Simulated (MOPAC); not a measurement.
**C4H7B (SMILES B[C@H]1[C@H]2C[C@@H]12): levels of theory compared**

Wanted: a comparison of 5 runs (AM1, PM3, PM6, PM6-D3H4, PM7) of C4H7B. 

The calculation is run with MOPAC 23.2.5.

## (1) Starting point

The species is C4H7B (12 atoms), meant as a singlet with charge 0. As SMILES, `B[C@H]1[C@H]2C[C@@H]12`. The coordinates come from a GFN2-xTB relaxation. This is one conformer, not always the lowest.

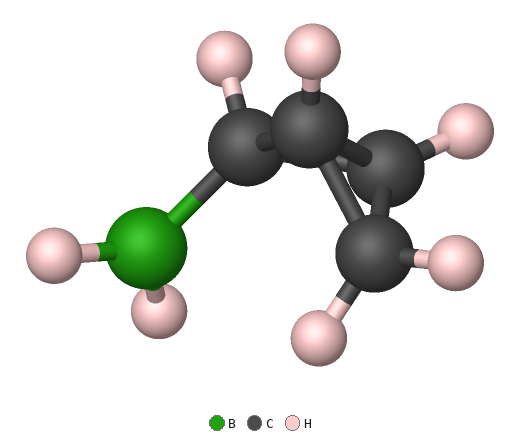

The structure, seen from a chosen angle (boron green, carbon dark grey, hydrogen pink).

## (2) Energy and forces at AM1 (run 1)

calc.mop

```
AM1 DISP GRADIENTS BONDS 1SCF AUX(PRECISION=6) THREADS=1
gradient of C4H7B

B 0.622640 1 -0.675430 1 -1.572030 1
C -0.131040 1 -0.804420 1 -0.206830 1
C 0.247950 1 -0.148130 1 1.092640 1
C 0.048660 1 1.258610 1 0.623280 1
C -1.020050 1 0.230210 1 0.427450 1
H 1.761790 1 -0.933510 1 -1.637320 1
H 0.031930 1 -0.399940 1 -2.543590 1
H -0.498590 1 -1.831140 1 -0.088790 1
H 0.499550 1 -0.542530 1 2.053800 1
H -0.118790 1 2.020560 1 1.375860 1
H 0.605350 1 1.607740 1 -0.239890 1
H -2.049400 1 0.217990 1 0.715410 1
```

Command:

```bash
$ mopac calc.mop
```

calc.out:

```text
MOPAC v23.2.5
AM1 CALCULATION RESULTS
[...]
           Empirical Formula: C4 H7 B  =    12 atoms
      MOLECULAR POINT GROUP   :   Cs
[...]
     SCF FIELD WAS ACHIEVED
[...]
                              SUM =        103.56663 KCAL/MOL = FINAL HEAT OF FORMATION
          TOTAL ENERGY            =       -673.60633 EV
          ELECTRONIC ENERGY       =      -2532.64812 EV
          CORE-CORE REPULSION     =       1859.04179 EV
          COSMO AREA              =        116.17 SQUARE ANGSTROMS
          COSMO VOLUME            =        104.18 CUBIC ANGSTROMS
          GRADIENT NORM           =         75.29779          =       21.73660 PER ATOM
          IONIZATION POTENTIAL    =          9.926091 EV
          HOMO LUMO ENERGIES (EV) =         -9.926  1.572
          NO. OF FILLED LEVELS    =         13
          MOLECULAR WEIGHT        =         65.9093         POINT GROUP:  Cs
[...]
 DIPOLE           X         Y         Z       TOTAL
 POINT-CHG.     0.031    -0.074    -0.102     0.130
 HYBRID        -0.391    -0.167     0.651     0.777
 SUM           -0.360    -0.241     0.548     0.699
[...]
 * JOB ENDED NORMALLY *
[...]
```

Wall time 0.04 s (1 thread of Arm Neoverse N1, shared host).

## (3) Energy and forces at PM3 (run 2)

job.mop

```
DISP BONDS GRADIENTS 1SCF PM3 AUX(PRECISION=6) T=10M THREADS=1
C4H7B gradient

B      0.622640 +1    -0.675430 +1    -1.572030 +1
C     -0.131040 +1    -0.804420 +1    -0.206830 +1
C      0.247950 +1    -0.148130 +1     1.092640 +1
C      0.048660 +1     1.258610 +1     0.623280 +1
C     -1.020050 +1     0.230210 +1     0.427450 +1
H      1.761790 +1    -0.933510 +1    -1.637320 +1
H      0.031930 +1    -0.399940 +1    -2.543590 +1
H     -0.498590 +1    -1.831140 +1    -0.088790 +1
H      0.499550 +1    -0.542530 +1     2.053800 +1
H     -0.118790 +1     2.020560 +1     1.375860 +1
H      0.605350 +1     1.607740 +1    -0.239890 +1
H     -2.049400 +1     0.217990 +1     0.715410 +1
```

Command:

```bash
$ mopac job.mop
```

job.out:

```text
MOPAC v23.2.5
PM3 CALCULATION RESULTS
[...]
           Empirical Formula: C4 H7 B  =    12 atoms
      MOLECULAR POINT GROUP   :   Cs
[...]
     SCF FIELD WAS ACHIEVED
[...]
                              SUM =        102.85240 KCAL/MOL = FINAL HEAT OF FORMATION
          TOTAL ENERGY            =       -673.33751 EV
          ELECTRONIC ENERGY       =      -2533.79486 EV
          CORE-CORE REPULSION     =       1860.45735 EV
          COSMO AREA              =        116.17 SQUARE ANGSTROMS
          COSMO VOLUME            =        104.18 CUBIC ANGSTROMS
          GRADIENT NORM           =         52.60739          =       15.18645 PER ATOM
          IONIZATION POTENTIAL    =         10.231763 EV
          HOMO LUMO ENERGIES (EV) =        -10.232  0.359
          NO. OF FILLED LEVELS    =         13
          MOLECULAR WEIGHT        =         65.9093         POINT GROUP:  Cs
[...]
 DIPOLE           X         Y         Z       TOTAL
 POINT-CHG.    -0.220    -0.049     0.392     0.453
 HYBRID        -0.342    -0.240     0.515     0.663
 SUM           -0.563    -0.289     0.907     1.106
[...]
 * JOB ENDED NORMALLY *
[...]
```

Wall time 0.04 s (1 thread of Arm Neoverse N1, shared host).

Runs 3 to 4 aren't shown in full; the table further down has their settings and results.

## (4) Energy and forces at PM7 (run 5)

job.mop

```
PM7 1SCF DISP GRADIENTS BONDS AUX(PRECISION=9) THREADS=1
C4H7B, PM7

B 0.622640 1 -0.675430 1 -1.572030 1
C -0.131040 1 -0.804420 1 -0.206830 1
C 0.247950 1 -0.148130 1 1.092640 1
C 0.048660 1 1.258610 1 0.623280 1
C -1.020050 1 0.230210 1 0.427450 1
H 1.761790 1 -0.933510 1 -1.637320 1
H 0.031930 1 -0.399940 1 -2.543590 1
H -0.498590 1 -1.831140 1 -0.088790 1
H 0.499550 1 -0.542530 1 2.053800 1
H -0.118790 1 2.020560 1 1.375860 1
H 0.605350 1 1.607740 1 -0.239890 1
H -2.049400 1 0.217990 1 0.715410 1
```

Command:

```bash
$ mopac job.mop
```

job.out:

```text
MOPAC v23.2.5
PM7 CALCULATION RESULTS
[...]
           Empirical Formula: C4 H7 B  =    12 atoms
      MOLECULAR POINT GROUP   :   Cs
[...]
     SCF FIELD WAS ACHIEVED
[...]
                              SUM =         84.44519 KCAL/MOL = FINAL HEAT OF FORMATION
          TOTAL ENERGY            =       -638.75253 EV
          ELECTRONIC ENERGY       =      -2487.94910 EV
          CORE-CORE REPULSION     =       1849.19658 EV
          COSMO AREA              =        116.17 SQUARE ANGSTROMS
          COSMO VOLUME            =        104.18 CUBIC ANGSTROMS
          GRADIENT NORM           =         62.03991          =       17.90938 PER ATOM
          IONIZATION POTENTIAL    =         10.004474 EV
          HOMO LUMO ENERGIES (EV) =        -10.004 -0.475
          NO. OF FILLED LEVELS    =         13
          MOLECULAR WEIGHT        =         65.9093         POINT GROUP:  Cs
[...]
 DIPOLE           X         Y         Z       TOTAL
 POINT-CHG.     0.158    -0.213    -0.422     0.498
 HYBRID        -0.445    -0.117     0.782     0.907
 SUM           -0.287    -0.330     0.360     0.567
[...]
 * JOB ENDED NORMALLY *
[...]
```

Wall time 0.04 s (1 thread of Arm Neoverse N1, shared host).

## (5) Overview of the runs

| run | level | heat of formation (kcal/mol) | dipole moment (D) | HOMO energy (eV) | LUMO energy (eV) | wall time |
| --- | --- | --- | --- | --- | --- | --- |
| 1 | AM1 | 103.57 | 0.70 | -9.93 | 1.57 | 0.04 s |
| 2 | PM3 | 102.85 | 1.11 | -10.23 | 0.36 | 0.04 s |
| 3 | PM6 | 83.19 | 0.62 | -9.89 | -0.06 | 0.04 s |
| 4 | PM6-D3H4 | 84.54 | 0.62 | -9.89 | -0.06 | 0.04 s |
| 5 | PM7 | 84.45 | 0.57 | -10.00 | -0.47 | 0.04 s |

## (6) What came out

```
                                        quantity          value
                             run 5: total energy   -23.47372 Eh
                            run 5: dipole moment         0.57 D
                              run 5: HOMO energy      -10.00 eV
                              run 5: LUMO energy       -0.47 eV
                            run 5: HOMO–LUMO gap        9.53 eV
                        run 5: dispersion energy   -1.85 kJ/mol
run 5: heat of formation at this unrelaxed shape  84.4 kcal/mol
                 run 5: largest force on an atom     1.328 eV/Å
```

What this shows: The dipole moment runs from 0.57 D (PM7) to 1.11 D (PM3). The HOMO–LUMO gap runs from 9.53 eV (PM7) to 11.50 eV (AM1). All runs together took 0.2 s, the longest 0.04 s.
